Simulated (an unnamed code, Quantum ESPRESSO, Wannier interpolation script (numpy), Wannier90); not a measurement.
# 1T MoClI monolayer in the unnamed code and in Quantum ESPRESSO with Wannier90, part 3 of 3

Aim: run one cell of 1T MoClI monolayer through two programs and see how far the Hall conductivities agree.

unnamed code, and Quantum ESPRESSO with Wannier90; PBE with U = 1 eV on Mo, plane waves, spinors with spin–orbit coupling; Wannier interpolation.

So far. Step 7 (Sums over the zone): On the meshes from coarse to fine the spin Hall component z:xy at 300 K reads -0.176, -0.177 and -0.178 (hbar/e) e²/h. The last step changes it by under 1 %, so at the Fermi energy the sum has settled for this model. Step 8 (Self-consistent run, Quantum ESPRESSO): The run ends ferromagnetic, in the typed pattern.

### 12. Sums over the zone

Level of this step: Wannier interpolation of PBE+U plane-wave DFT on spinors with spin-orbit coupling, PseudoDojo norm-conserving fully relativistic potentials; rigid bands, intrinsic parts; majority spin along the axis (Wannier interpolation script (numpy)).

The same sums are made on Wannier90's model.

A script takes Wannier90's subspace and gauge as they are, with no iterations of its own, and reads the exact spin matrices. Pairs of states closer than 0.02 eV are damped in the spin and orbital sums (the key broadening serves the optics alone). Meshes are rounded to multiples of the Wannier mesh, and the results are averaged over the point group, which imposes its zeros and equalities. The cell holds 16.1 Å along the normal, vacuum included. Logs give S/cm of that cell; tables and results give the sheet's conductance, and components with a current or field along the normal have no meaning. The axis is that of the majority spin, which the programs print as a positive magnetization.

The input, berry.in:

```
seed = w
model = wannier90
reduce_mesh = true
fermi_energy = 1.23927
temperature = 300
threads = 4
electrons = 20
moments = -0.000 0.000 1.514  0.000 -0.000 0.023  0.000 -0.000 -0.001
meshes = 48 48 1  104 104 1  160 160 1
outer_window = -16.23 18.09
frozen_window = -16.23 3.42
broadening = 0.2
plane = -0.5 -0.5 -0.0  1 0 0  0 1 0
plane_points = 61
node_window = 0.2
node_mesh = 14
```

Command:

```
$ python berry.py berry.in
```

Log:

```text
Wannier interpolation of Berry-phase quantities

 bands 94, functions 28, k-points 16 (4 4 1), neighbours 8
 states in the outer window: 80 to 93; frozen: 25 to 27
 subspace: Omega_I = 33.8010 A^2 [...]; least singular value of the projections 1.75e-01; [...]; share on the trial orbitals 0.9244
 total spread 39.1875 A^2
   n      centre (A)                     spread (A^2)
   1    0.0000    0.0011    7.1218     3.0513
   2    0.0000    0.0027    6.8370     1.7445
   3    0.0000    0.0018    8.2321     1.3671
   4    0.0001    0.0143    8.2843     1.5322
   5    0.0000    0.0098    8.1223     1.4893
   6    0.0000    0.0200    8.1061     1.5903
[...]
sums are averaged over 6 operations of the point group (3 with time reversal)
 Fermi level of the model for 20 electrons at 300 K: 1.2493 eV (+10 meV from the typed one)
 model ready after 1 s

 anomalous Hall conductivity at the Fermi level (S/cm)
   mesh            T = 0: yz          zx          xy    |  T: yz          zx          xy       seconds   points summed
   48   48    1          0.0         0.0       -85.9  |         0.0         0.0       -81.1       0.9      2304
  104  104    1          0.0         0.0       -79.9  |         0.0         0.0       -77.2       0.8      2016
  160  160    1          0.0         0.0       -71.5  |         0.0         0.0       -77.3       1.7      4592
 mesh 48 48 1: spin Hall z:xy x:yz y:zx     -40.9      -1.9      -2.5; orbital      -5.8     -53.0      -0.9; Nernst   0.000   0.000  -0.220
 mesh 104 104 1: spin Hall z:xy x:yz y:zx     -39.9      -1.9      -2.5; orbital      -9.0     -53.1       2.2; Nernst   0.000   0.000  -0.208
 mesh 160 160 1: spin Hall z:xy x:yz y:zx     -39.9      -1.9      -2.5; orbital      -9.0     -53.1       2.2; Nernst   0.000   0.000  -0.210
 largest part removed by the averaging on the shifted mesh 48 48 1 (noise of model and mesh): ahc 0, shc 0, ohc 5

 at the Fermi level, T = 300 K: states below 20.000, density of states 0.938 /eV a cell
 anomalous Nernst conductivity yz zx xy (A/(m K)):     0.000     0.000    -0.210
 plasma energies xx yy zz (eV):    1.502    1.502    0.000
 spin moment of the model (muB):    0.000    0.000    1.997
 orbital moment about the atoms (muB):   0.0000   0.0000   0.0635
 spin Hall conductivity ((hbar/e) S/cm); rows current, columns field
   x         0.4        0.0        0.0
             0.0       -0.4       -1.9
             0.0        2.5        0.0
   y         0.0       -0.4        1.9
            -0.4        0.0        0.0
            -2.5        0.0        0.0
   z         0.0      -39.9        0.0
            39.9        0.0        0.0
             0.0        0.0        0.0
 orbital (atom-centred) Hall conductivity ((hbar/e) S/cm); rows current, columns field
   x        74.4        0.0        0.0
             0.0      -74.4      -53.1
             0.0       -2.2        0.0
   y         0.0      -74.4       53.1
           -74.4        0.0        0.0
             2.2        0.0        0.0
   z         0.0       -9.0        0.0
             9.0        0.0        0.0
             0.0        0.0        0.0
[...]
curvature map on 61 x 61 points: largest |Omega| x y z (A^2)        1.6        1.8       81.8

 touching points of neighbouring bands within 0.2 eV: 0 found (0 s; the search isn't exhaustive)
    k (fractional)              lower band  E-EF (eV)  Chern number

 done after 6 s
```

Wall time 6.4 s (4 threads of Arm Neoverse V2, shared host); peak memory 0.14 GiB; 17 s of CPU time.

The model follows the run's bands within 1.5 eV of the Fermi energy to 20 meV r.m.s. and 91 meV at worst, inside the 50 and 400 meV that were set as limits.

On the meshes from coarse to fine the Hall conductance at 300 K reads -0.338, -0.321 and -0.322 e²/h. The last step changes it by under 1 %, so at the Fermi energy the sum has settled for this model.

On the meshes from coarse to fine the spin Hall component z:xy at 300 K reads -0.170, -0.166 and -0.166 (hbar/e) e²/h. The last step changes it by under 1 %, so at the Fermi energy the sum has settled for this model.

### 13. Side by side

Potentials: norm-conserving in the unnamed code, norm-conserving in Quantum ESPRESSO (PseudoDojo in both, but not the same files for I). Cutoffs 870 and 925.2 eV, self-consistent meshes 6×6×1 and 6×6×1, smearing 0.05 and 0.05 eV. U acts on each program's own orbitals.

| quantity | unnamed code | Quantum ESPRESSO |
| --- | --- | --- |
| Hall conductivity, xy (e²/h) | -0.373 | -0.322 |
| Nernst conductivity, xy (nA/K) | -0.346 | -0.339 |
| spin Hall conductivity ((hbar/e) e²/h) | -0.178 | -0.166 |
| miss along the path near the Fermi energy, r.m.s. (eV) | 0.01953 | 0.0195 |

The runs together. The anomalous Hall conductivity by shift of the Fermi energy, zero at the neutral filling:

```csv
shift of the Fermi energy (eV),unnamed code (e²/h),Quantum ESPRESSO (e²/h)
-1.4,0.423,0.467
-1.2,0.115,0.149
-1.0,0.042,0.038
-0.8,-0.003,0
-0.6,-0.0100,-0.00600
-0.4,-0.183,-0.182
-0.2,-0.134,-0.194
0.0,-0.373,-0.322
0.2,-0.343,-0.336
0.4,-0.535,-0.6
0.6,-0.923,-1.15
0.8,-0.06,-0.147
1.0,-0.655,-1.53
1.2,-0.177,-0.403
1.4,0.177,0.377
```

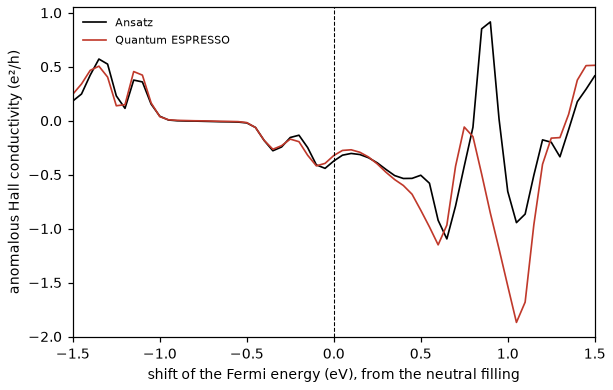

Anomalous Hall conductivity against shift of the Fermi energy.

### 14. A check by hand

The log gives -77.3 S/cm for a cell 16.13 Å high. A sheet's conductance is that value times the height: -77.3 S/cm × 16.13×10⁻⁸ cm = -1.246×10⁻⁵ S. One quantum is e²/h = 3.874×10⁻⁵ S, so the sheet carries -0.322 e²/h, whatever the vacuum.

### 15. Results

```json
{"Hall conductivity, xy, the unnamed code": "-0.373 e²/h", "Hall conductivity, xy, Quantum ESPRESSO": "-0.322 e²/h", "spin Hall conductivity, the unnamed code": "-0.178 (hbar/e) e²/h", "spin Hall conductivity, Quantum ESPRESSO": "-0.166 (hbar/e) e²/h", "direct gap above the lowest 28 bands": "open", "Chern numbers of the planes": "1"}
```

In words: The Hall conductivities, -0.373 and -0.322, differ by 14 % of the larger. A finite Chern number means a quantised Hall conductance where the Fermi energy lies in the gap. But these bands overlap the next ones in energy by 0.87 eV, so the system conducts: the index belongs to the lowest 28 bands, and no quantised response follows. A mesh can miss a narrow touching and give a false number, so a finite value wants a check on a finer mesh. Semilocal functionals can invert narrow gaps falsely. The spin Hall conductivities, -0.178 and -0.166, differ by 6.7 % of the larger. A shift of the Fermi energy by ±0.1 eV moves the largest component of the unnamed-code model between -0.441 and -0.303 e²/h. Over the scan the two curves (xy) lie furthest apart at a shift of 0.90 eV (0.916 against -0.856), which is 95 % of the larger curve's peak. Both models are summed by one script on like meshes, so this tests the states and the Wannier functions, not the sum. The spin operators differ too: projected for the unnamed code, exact for Quantum ESPRESSO. The self-consistent runs give net moments of 2.00 and 2.00 μB a cell. In the results only the spin Hall component with the spin along the moments is given; where spin–orbit splittings are small, it also hangs on the damping of close pairs (0.02 eV here). Only the intrinsic part is computed; wherever there are carriers, scattering adds side-jump and skew parts of either sign. The typed magnetic state was kept; it was not shown to be the lowest, and a real sample may order otherwise.

[Logs and program files are shortened in this print: banners, set-up blocks, solver, clock and traceback lines can be left out without a mark of their own.]

[Logs are printed without paths, hosts, clocks, repeated set-up lines and the standing remarks that a program may print on its own settings, such as how far it seeks lower states.]

[Hosts, paths, dates, database ids (printed as entryN), source tags and the programs' standing remarks are cut or masked in the printed files.]

[Where a cell is said to come from a database of computed structures, the database is the Materials Project.]

[Lattice constants of own cells that a recipe calls measured were typed without a cited source.]

[This study's Quantum ESPRESSO runs used version 7.5.]
